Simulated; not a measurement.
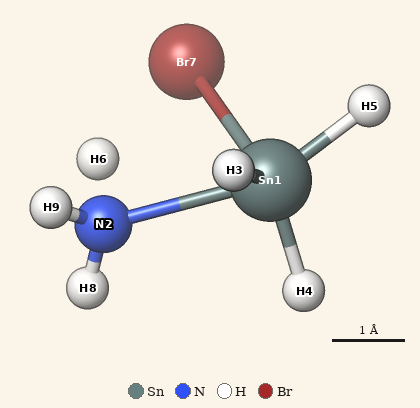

**Figure 1.** The structure as given in the input (ball-and-stick view, seen at a tilt; atoms are numbered from 1 in the order of the input). Sticks mark near contacts. Bond lengths as drawn: Br–Sn 3.03 Å, H–N 1.01 Å, H–Sn 1.69 to 1.73 Å and N–Sn 2.46 Å.

**Geometry relaxation, with input and output: SnNH6Br (part 1 of 2)**

- system: SnNH6Br
- method: RHF/def2-SVP

The input holds or restrains some coordinates. It belongs to a series of runs on one base structure; here: pulled along the bonds that form and break, towards end A. Figures and captions count atoms from 1; the log counts them from 0 in places.

Log
```
The last accepted step is kept in [file] (removed where the run ends without a failure and the disk answers)
Engine: dft, aarch64-unknown-linux-gnu
Functional definition: HF
  exchange = exact_x
  correlation = 0
1185 factors; integrals over basis functions are off by at most 4.9e-4 eV
mean field evaluation 1: about -77368.0893 eV, gradient 2.6e1 eV
mean field evaluation 2: about -77368.1650 eV, gradient 2.6e1 eV
mean field evaluation 4: about -77370.0229 eV, gradient 2.5e0 eV
mean field evaluation 8: about -77370.0504 eV, gradient 5.9e-4 eV
mean field -77370.05043295 eV, -2843.2969101071 hartree, gradient 2.5e-5 eV, S^2 0.000000; 0 other end points of the search recorded, 0 dependent functions left out
the calculation of the forces begins
reference -77370.05043295 eV, -2843.2969101071 hartree; 35, 35 occupied and 67, 67 virtual orbitals, 1185 factors
relax step   1: F+E_penalty+E_count = -77370.05043295 eV  Δ(F+E_penalty+E_count) = +0.000e0 eV  max|allowed force component| = 4.966e0 eV/Å  E_restraint = 31.32121135 eV  max|allowed force component, restraints' pulls added| = 3.572e1 eV/Å  Δτ_max = 0.0000 Å  (33 SCF iters, accepted)
  distance Sn 0 - Br 6 = 3.0255 Å
  distance H 5 - N 1 = 1.3307 Å
  distance Sn 0 - N 1 = 2.4567 Å
  distance H 5 - Br 6 = 1.9946 Å
these checks for a lower state are left out or cut short: starts, cluster_reference, orbital_swaps, neighbouring_geometries, increment
1185 factors; integrals over basis functions are off by at most 5.3e-4 eV
mean field evaluation 16: about -77368.7772 eV, gradient 4.4e-4 eV
mean field -77368.77719671 eV, -2843.2501195385 hartree, gradient 3.8e-5 eV, S^2 0.000000; 0 other end points of the search recorded, 0 dependent functions left out
[... from here on the field's lines of each further geometry are left out, up to the last ...]
relax step   2: F+E_penalty+E_count = -77368.77719671 eV  Δ(F+E_penalty+E_count) = +1.273e0 eV  max|allowed force component| = 3.062e0 eV/Å  E_restraint = 14.53970928 eV  max|allowed force component, restraints' pulls added| = 2.644e1 eV/Å  Δτ_max = 0.1949 Å  (41 SCF iters, accepted)
relax step   3: F+E_penalty+E_count = -77368.61534582 eV  Δ(F+E_penalty+E_count) = +1.619e-1 eV  max|allowed force component| = 1.795e0 eV/Å  E_restraint = 5.05291498 eV  max|allowed force component, restraints' pulls added| = 1.555e1 eV/Å  Δτ_max = 0.1949 Å  (34 SCF iters, accepted)
relax step   4: F+E_penalty+E_count = -77369.10827406 eV  Δ(F+E_penalty+E_count) = -4.929e-1 eV  max|allowed force component| = 1.672e0 eV/Å  E_restraint = 0.60589996 eV  max|allowed force component, restraints' pulls added| = 4.254e0 eV/Å  Δτ_max = 0.1905 Å  (33 SCF iters, accepted)
relax step   5: F+E_penalty+E_count = -77369.77808119 eV  Δ(F+E_penalty+E_count) = -6.698e-1 eV  max|allowed force component| = 1.041e0 eV/Å  E_restraint = 0.03783297 eV  max|allowed force component, restraints' pulls added| = 9.109e-1 eV/Å  Δτ_max = 0.1948 Å  (33 SCF iters, accepted)
relax step   6: F+E_penalty+E_count = -77370.16929474 eV  Δ(F+E_penalty+E_count) = -3.912e-1 eV  max|allowed force component| = 9.589e-1 eV/Å  E_restraint = 0.04499985 eV  max|allowed force component, restraints' pulls added| = 1.257e0 eV/Å  Δτ_max = 0.1949 Å  (33 SCF iters, accepted)
relax step   7: F+E_penalty+E_count = -77370.41763324 eV  Δ(F+E_penalty+E_count) = -2.483e-1 eV  max|allowed force component| = 8.558e-1 eV/Å  E_restraint = 0.05388612 eV  max|allowed force component, restraints' pulls added| = 1.080e0 eV/Å  Δτ_max = 0.1999 Å  (33 SCF iters, accepted)
relax step   8: F+E_penalty+E_count = -77370.55662870 eV  Δ(F+E_penalty+E_count) = -1.390e-1 eV  max|allowed force component| = 9.179e-1 eV/Å  E_restraint = 0.03814309 eV  max|allowed force component, restraints' pulls added| = 1.792e-1 eV/Å  Δτ_max = 0.2000 Å  (32 SCF iters, accepted)
relax step   9: F+E_penalty+E_count = -77370.58609957 eV  Δ(F+E_penalty+E_count) = -2.947e-2 eV  max|allowed force component| = 8.646e-1 eV/Å  E_restraint = 0.03553107 eV  max|allowed force component, restraints' pulls added| = 9.123e-2 eV/Å  Δτ_max = 0.1999 Å  (30 SCF iters, accepted)
relax step  10: F+E_penalty+E_count = -77370.56383330 eV  Δ(F+E_penalty+E_count) = +2.227e-2 eV  max|allowed force component| = 1.280e0 eV/Å  E_restraint = 0.01405260 eV  max|allowed force component, restraints' pulls added| = 1.216e0 eV/Å  Δτ_max = 0.1911 Å  (31 SCF iters, rejected (line search))
relax step  11: F+E_penalty+E_count = -77370.59559836 eV  Δ(F+E_penalty+E_count) = -9.499e-3 eV  max|allowed force component| = 8.996e-1 eV/Å  E_restraint = 0.03164982 eV  max|allowed force component, restraints' pulls added| = 1.375e-1 eV/Å  Δτ_max = 0.0928 Å  (33 SCF iters, accepted)
relax step  12: F+E_penalty+E_count = -77370.60719986 eV  Δ(F+E_penalty+E_count) = -1.160e-2 eV  max|allowed force component| = 9.334e-1 eV/Å  E_restraint = 0.03027125 eV  max|allowed force component, restraints' pulls added| = 2.750e-1 eV/Å  Δτ_max = 0.0984 Å  (33 SCF iters, accepted)
relax step  13: F+E_penalty+E_count = -77370.62346909 eV  Δ(F+E_penalty+E_count) = -1.627e-2 eV  max|allowed force component| = 9.599e-1 eV/Å  E_restraint = 0.03010466 eV  max|allowed force component, restraints' pulls added| = 4.216e-1 eV/Å  Δτ_max = 0.1488 Å  (32 SCF iters, accepted)
relax step  14: F+E_penalty+E_count = -77370.63422949 eV  Δ(F+E_penalty+E_count) = -1.076e-2 eV  max|allowed force component| = 9.162e-1 eV/Å  E_restraint = 0.02951225 eV  max|allowed force component, restraints' pulls added| = 3.397e-1 eV/Å  Δτ_max = 0.1929 Å  (32 SCF iters, accepted)
relax step  15: F+E_penalty+E_count = -77370.67004201 eV  Δ(F+E_penalty+E_count) = -3.581e-2 eV  max|allowed force component| = 8.718e-1 eV/Å  E_restraint = 0.03216846 eV  max|allowed force component, restraints' pulls added| = 5.871e-2 eV/Å  Δτ_max = 0.2000 Å  (32 SCF iters, accepted)
relax step  16: F+E_penalty+E_count = -77370.67388160 eV  Δ(F+E_penalty+E_count) = -3.840e-3 eV  max|allowed force component| = 9.013e-1 eV/Å  E_restraint = 0.03131657 eV  max|allowed force component, restraints' pulls added| = 1.953e-1 eV/Å  Δτ_max = 0.1642 Å  (32 SCF iters, accepted)
the calculation of the forces begins
reference -77370.67668626 eV, -2843.3199244919 hartree; 35, 35 occupied and 67, 67 virtual orbitals, 1185 factors
relax step  17: F+E_penalty+E_count = -77370.67668626 eV  Δ(F+E_penalty+E_count) = -2.805e-3 eV  max|allowed force component| = 8.870e-1 eV/Å  E_restraint = 0.03183560 eV  max|allowed force component, restraints' pulls added| = 1.324e-1 eV/Å  Δτ_max = 0.0656 Å  (33 SCF iters, accepted)
  distance Sn 0 - Br 6 = 3.8974 Å
  distance H 5 - N 1 = 2.3138 Å
  distance Sn 0 - N 1 = 2.0838 Å
  distance H 5 - Br 6 = 1.4680 Å
1185 factors; integrals over basis functions are off by at most 8.7e-4 eV
mean field evaluation 128: about -77368.3307 eV, gradient 3.1e1 eV
```

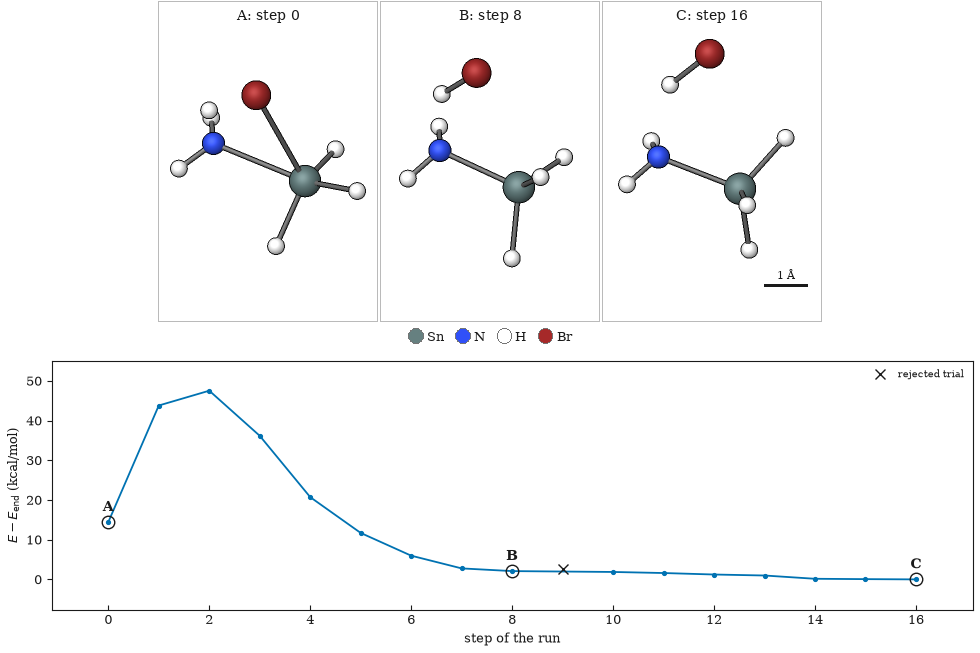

**Figure 2.** Frames of the restrained relaxation (ball-and-stick view, seen at a tilt) above the curves, on which the letters mark them (the first geometry is step 0 here and step 1 in the log).

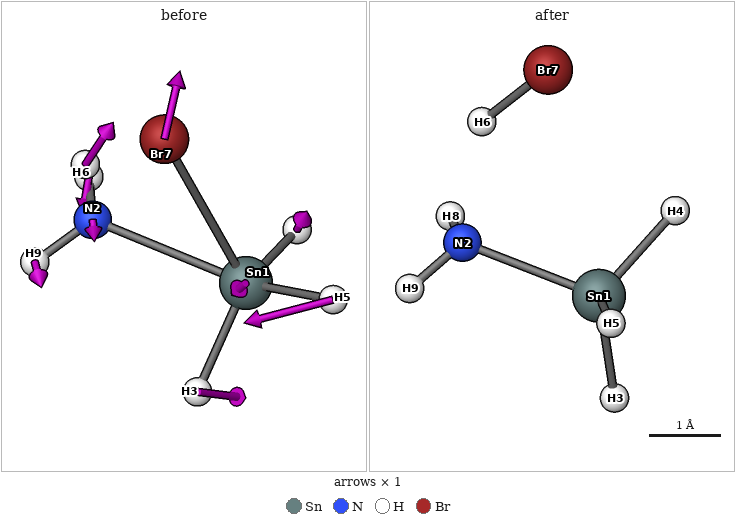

**Figure 3.** Before (left) and after (right) the restrained relaxation, at one scale (ball-and-stick view, seen at a tilt). The pink arrows give the displacements, at true length. Over 16 geometry steps the energy falls by 14.4 kcal/mol. Largest force component: 5 eV/Å at the start, 0.89 eV/Å at the end. The line search rejected the trial step at point 9 (counted from 0) and went back. The largest move after the best rigid fit is that of H5, 1.32 Å. By element the largest moves are H 1.32 Å, Br 1.01 Å, Sn 0.46 Å, N 0.34 Å. Among the contacts that change: Sn1–Br7 3.026 → 3.897 Å, H6–Br7 1.995 → 1.468 Å, Sn1–N2 2.457 → 2.084 Å, Sn1–H5 1.728 → 1.703 Å. New bonds form: H6–Br7 (1.99 → 1.47 Å). Among the angles that change: N2–Sn1–H5 152.6° → 107.6°, N2–Sn1–H3 85.8° → 110.4°, N2–Sn1–H4 88.3° → 106.6°. (Atoms are counted from 1 in the order of the input.)

```
mean field -77370.67668626 eV, -2843.3199244919 hartree, gradient 3.1e-5 eV, S^2 0.000000; 1 other end points of the search recorded, 0 dependent functions left out
the calculation of the forces begins
reference -77370.67668626 eV, -2843.3199244919 hartree; 35, 35 occupied and 67, 67 virtual orbitals, 1185 factors
Total energy: -77370.67668626 eV, -2843.3199244919 hartree
Atom 0 at    -0.997432    -0.549107    -0.264281 Å, force     0.287318    -0.276123     0.030442 eV/Å
Atom 1 at     1.048442    -0.551471     0.131511 Å, force    -0.366929     0.141337    -0.083433 eV/Å
Atom 2 at    -1.535391    -2.136980    -0.651063 Å, force     0.039487     0.023684     0.042432 eV/Å
Atom 3 at    -1.768483    -0.017654     1.162031 Å, force     0.051688     0.010685    -0.071386 eV/Å
Atom 4 at    -1.257085     0.445941    -1.622032 Å, force     0.037373     0.034519     0.055957 eV/Å
Atom 5 at     1.164822     1.746277     0.376994 Å, force    -0.646277     0.858134     0.083838 eV/Å
Atom 6 at     0.416808     3.004911     0.483057 Å, force     0.711763    -0.886985    -0.059013 eV/Å
Atom 7 at     1.303395    -1.014766     0.990355 Å, force    -0.018191     0.046447    -0.131240 eV/Å
Atom 8 at     1.625024    -0.927250    -0.606472 Å, force    -0.096231     0.048303     0.132402 eV/Å
Dipole moment:     0.061730    -0.541642    -0.051904 e Å
```

Trajectory as extended XYZ (Å, eV, eV/Å), 17 frames, from step=1 to step=17
```
9
Properties=species:S:1:pos:R:3:forces:R:3 step=1 energy=-77370.05043
Sn   -1.1764   -0.1270   -0.2976    0.4592   0.5732   0.0485
N     1.1617   -0.4410    0.3879    0.9561   4.9664  -0.7168
H    -0.8972   -1.3991   -1.3895    0.0979  -0.0513  -0.0773
H    -1.6406   -0.5481    1.2757    0.0414  -0.0239   0.1376
H    -2.4612    0.7991   -0.9896    0.3250   0.0442   0.0827
H     1.4275    0.8530    0.2277   -1.0308  -4.8526   0.6264
Br    0.3909    2.4606   -0.3374   -0.5623  -0.4081  -0.1111
H     1.3951   -0.6650    1.3448   -0.1245  -0.1295  -0.0838
H     1.8003   -0.9326   -0.2219   -0.1620  -0.1185   0.0938
9
Properties=species:S:1:pos:R:3:forces:R:3 step=2 energy=-77368.77720
Sn   -1.1930   -0.2842   -0.2730    0.6424   1.4634   0.2178
N     1.0654   -0.5371    0.3787    1.1242   3.0615  -0.3233
H    -0.8949   -1.4076   -1.3956    0.0384  -1.2134  -1.0308
H    -1.6419   -0.5513    1.2829   -0.4039  -0.3469   0.8739
H    -2.4530    0.7952   -0.9860    1.1440  -0.3797   0.4456
H     1.3974    1.0411    0.1864   -1.7486  -1.2291  -0.2292
Br    0.5359    2.5464   -0.3141    0.7117  -1.2022   0.3942
H     1.3901   -0.6678    1.3407   -0.6716  -0.1217  -0.5643
H     1.7941   -0.9348   -0.2198   -0.8366  -0.0320   0.2161
9
Properties=species:S:1:pos:R:3:forces:R:3 step=3 energy=-77368.61535
Sn   -1.1932   -0.3865   -0.2502    1.0815   1.6219   0.3836
N     0.9849   -0.6495    0.3762    0.9137   1.1695   0.0006
H    -0.8957   -1.4286   -1.4131   -0.0944  -1.6296  -1.4883
H    -1.6499   -0.5576    1.2976   -0.6795  -0.4580   1.1815
H    -2.4334    0.7881   -0.9783    1.4406  -0.5741   0.5918
H     1.3881    1.2323    0.1500   -1.6735   1.4823  -0.7040
Br    0.6412    2.6056   -0.2964    1.3627  -1.7953   0.6877
H     1.3785   -0.6694    1.3305   -1.0702   0.0552  -0.8114
H     1.7796   -0.9347   -0.2162   -1.2808   0.1280   0.1585
9
Properties=species:S:1:pos:R:3:forces:R:3 step=4 energy=-77369.10827
Sn   -1.1652   -0.4925   -0.2165    0.8511   1.6719   0.1125
N     0.9110   -0.7471    0.3741    0.7401   0.6386   0.0234
H    -0.9064   -1.4793   -1.4587   -0.2889  -1.4311  -1.1986
H    -1.6762   -0.5745    1.3336   -0.6926  -0.5467   0.9739
H    -2.3787    0.7652   -0.9553    1.5501  -0.7303   0.6643
H     1.3842    1.4198    0.1159   -0.7201   1.0110  -0.3706
Br    0.7644    2.6971   -0.2800    0.7145  -0.8300   0.3452
H     1.3372   -0.6626    1.2984   -1.0618   0.1650  -0.2919
H     1.7298   -0.9261   -0.2113   -1.0923   0.0515  -0.2581
9
Properties=species:S:1:pos:R:3:forces:R:3 step=5 energy=-77369.77808
Sn   -1.1307   -0.5149   -0.2072    0.6686   0.1869   0.2106
N     0.8811   -0.7260    0.3606   -0.1351   0.7706  -0.1005
H    -0.9713   -1.5726   -1.5001   -0.3905  -0.6773  -0.1741
H    -1.7360   -0.6427    1.3636   -0.3529  -0.5261   0.1675
H    -2.2035    0.7112   -0.8895    0.9109   0.0703   0.2196
H     1.3956    1.5070    0.1035   -0.6174   1.0411  -0.3549
Br    0.8387    2.8104   -0.2806    0.6271  -0.9089   0.3375
H     1.2667   -0.6445    1.2817   -0.5402   0.1668   0.3404
H     1.6595   -0.9279   -0.2319   -0.1706  -0.1235  -0.6461
```

Run time: the run behind this (9 atoms in its input) took 32 s on 2 threads of Arm Neoverse V1, with a peak memory of 0.23 GiB. Command: `dft run input.yaml --threads 2 --pin off --max-ram 3072MiB --backend cpu --events-out ev --progress --plain --runs-dir out`. The host was shared, and the program was a development build.
